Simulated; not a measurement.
## Two runs on Si₂H₄SF

System: Si₂H₄SF, multiplicity 2.
Method of the first run: UKS PBE-D4/def2-SVP.

Text and figures count atoms from 1; the logs count them from 0 in places.

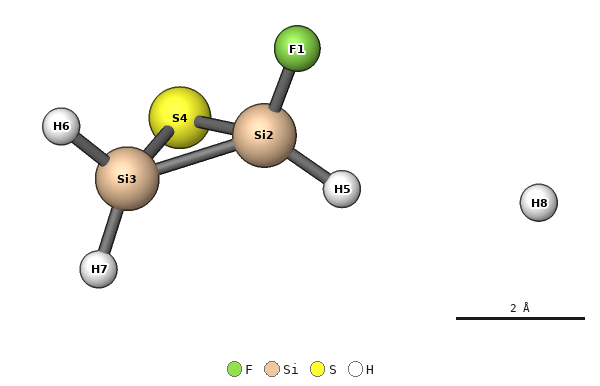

Figure 1. The structure (ball-and-stick view, seen on its broad side; atoms are numbered from 1 in the order of the input).

The input, the first run:
```yaml
crystal:
  periodic: [false, false, false]
  atoms:
    - { symbol: F, position_ang: [1.900693, 0.062898, -0.332183] }
    - { symbol: Si, position_ang: [0.541942, 0.063829, 0.585786] }
    - { symbol: Si, position_ang: [-1.36219, 1.033056, -0.141652] }
    - { symbol: S, position_ang: [-1.080445, -1.159784, -0.111951] }
    - { symbol: H, position_ang: [0.98504, -0.144732, 1.997915] }
    - { symbol: H, position_ang: [-1.466502, 1.624572, -1.516379] }
    - { symbol: H, position_ang: [-2.450683, 1.532692, 0.763718] }
    - { symbol: H, position_ang: [3.9, 0.39, 3.7] }
magnetization:
  spin_polarized: true
  initial_magnetization: 1
basis:
  gaussian: { orbitals: def2-SVP }
hamiltonian:
  xc: pbe
  dispersion: d4
output:
  forces: true
```

Command:
```bash
dft run input.yaml --threads 1 --pin off --max-ram 2560MiB --backend cpu --events-out ev --progress --plain --runs-dir out
```

Hardware: 1 thread of Arm Neoverse N1, 98 GiB of memory available, shared host.

Output (the first run):
```
Engine: dft, aarch64-unknown-linux-gnu
Functional definition: PBE
  parameter kappa = 0.804
  parameter beta = 0.06672455060314922
  exchange = pbe_x(kappa = kappa, mu = beta*pi^2/3)
  correlation = pbe_c(beta = beta)
977 factors; their error is unknown
mean field evaluation 1: about -29344.1815 eV, gradient 2.2e1 eV
mean field evaluation 2: about -29339.4446 eV, gradient 4.6e1 eV
mean field evaluation 4: about -29346.0852 eV, gradient 1.8e0 eV
mean field evaluation 8: about -29346.0226 eV, gradient 9.4e-2 eV
mean field evaluation 16: about -29346.0226 eV, gradient 1.9e-5 eV
mean field -29346.02264926 eV, -1078.4464409116 hartree, gradient 1.8e-5 eV, S^2 0.750001; 0 other end points of the search recorded, 0 dependent functions left out
the calculation of the forces begins
reference -29346.02269333 eV, -1078.4464425314 hartree; 29, 28 occupied and 59, 60 virtual orbitals, 977 factors
Total energy: -29346.21931296 eV, -1078.4536681692 hartree
Atom 0 at     1.900693     0.062898    -0.332183 Å, force    -0.001026    -0.000035     0.001416 eV/Å
Atom 1 at     0.541942     0.063829     0.585786 Å, force     0.003901    -0.000530     0.001192 eV/Å
Atom 2 at    -1.362190     1.033056    -0.141652 Å, force     0.000465     0.001158     0.000042 eV/Å
Atom 3 at    -1.080445    -1.159784    -0.111951 Å, force     0.000409    -0.000142    -0.000370 eV/Å
Atom 4 at     0.985040    -0.144732     1.997915 Å, force     0.003022     0.001011     0.003050 eV/Å
Atom 5 at    -1.466502     1.624572    -1.516379 Å, force    -0.000461    -0.000247     0.000456 eV/Å
Atom 6 at    -2.450683     1.532692     0.763718 Å, force     0.000065    -0.000279    -0.000356 eV/Å
Atom 7 at     3.900000     0.390000     3.700000 Å, force    -0.006375    -0.000935    -0.005429 eV/Å
Dipole moment:    -0.127429     0.281927     0.189697 e Å
```

The input of the second run differs as follows (lines with − go, lines with + come):
```diff
-    - { symbol: H, position_ang: [3.9, 0.39, 3.7] }
+    - { symbol: H, position_ang: [2.73, -1.56, 3.7] }
```

Predict how the results change.

With the same method and basis, the second run lies 0.07 kcal/mol lower.

Output (the second run):
```
Engine: dft, aarch64-unknown-linux-gnu
Functional definition: PBE
  parameter kappa = 0.804
  parameter beta = 0.06672455060314922
  exchange = pbe_x(kappa = kappa, mu = beta*pi^2/3)
  correlation = pbe_c(beta = beta)
977 factors; their error is unknown
mean field evaluation 1: about -29344.1710 eV, gradient 2.2e1 eV
mean field evaluation 2: about -29339.4448 eV, gradient 4.6e1 eV
mean field evaluation 4: about -29346.0859 eV, gradient 1.9e0 eV
mean field evaluation 8: about -29346.0227 eV, gradient 9.5e-2 eV
mean field evaluation 16: about -29346.0227 eV, gradient 9.5e-6 eV
mean field -29346.02270076 eV, -1078.4464428043 hartree, gradient 9.5e-6 eV, S^2 0.750014; 0 other end points of the search recorded, 0 dependent functions left out
the calculation of the forces begins
reference -29346.02274267 eV, -1078.4464443445 hartree; 29, 28 occupied and 59, 60 virtual orbitals, 977 factors
Total energy: -29346.22233847 eV, -1078.4537793548 hartree
Atom 0 at     1.900693     0.062898    -0.332183 Å, force    -0.000047    -0.001391    -0.000001 eV/Å
Atom 1 at     0.541942     0.063829     0.585786 Å, force    -0.000562     0.002701     0.001195 eV/Å
Atom 2 at    -1.362190     1.033056    -0.141652 Å, force     0.000629     0.001923    -0.001275 eV/Å
Atom 3 at    -1.080445    -1.159784    -0.111951 Å, force     0.000326    -0.001199    -0.000510 eV/Å
Atom 4 at     0.985040    -0.144732     1.997915 Å, force     0.001991    -0.002027     0.002906 eV/Å
Atom 5 at    -1.466502     1.624572    -1.516379 Å, force    -0.001150    -0.000495     0.000088 eV/Å
Atom 6 at    -2.450683     1.532692     0.763718 Å, force    -0.000267    -0.000298    -0.000496 eV/Å
Atom 7 at     2.730000    -1.560000     3.700000 Å, force    -0.000920     0.000786    -0.001907 eV/Å
Dipole moment:    -0.125226     0.277422     0.192967 e Å
```

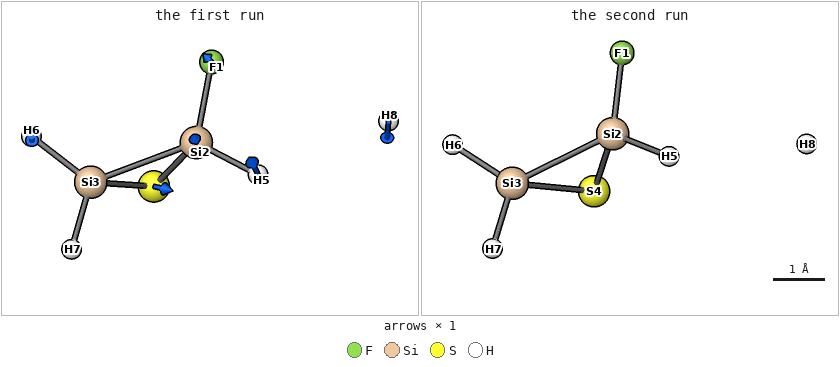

Figure 2. The two input geometries at one scale (ball-and-stick view, seen at a tilt). The blue arrows on the first give the shifts of the atoms after the best rigid fit, at true length. The atom that moves furthest after the best rigid fit is H8 (0.90 Å). Largest moves by element: H 0.90 Å, S 0.49 Å, Si 0.33 Å, F 0.29 Å.

The two runs side by side:

| quantity | the first run | the second run |
| --- | --- | --- |
| outcome | converged | converged |
| total energy (hartree) | −1078.453668 | −1078.453779 |
| ⟨S²⟩ | 0.750 | 0.750 |
| largest force (eV/Å) | 0.008 | 0.004 |
| basis functions | 88 | 88 |
| wall time (shared host) | 9.5 s | 8 s |
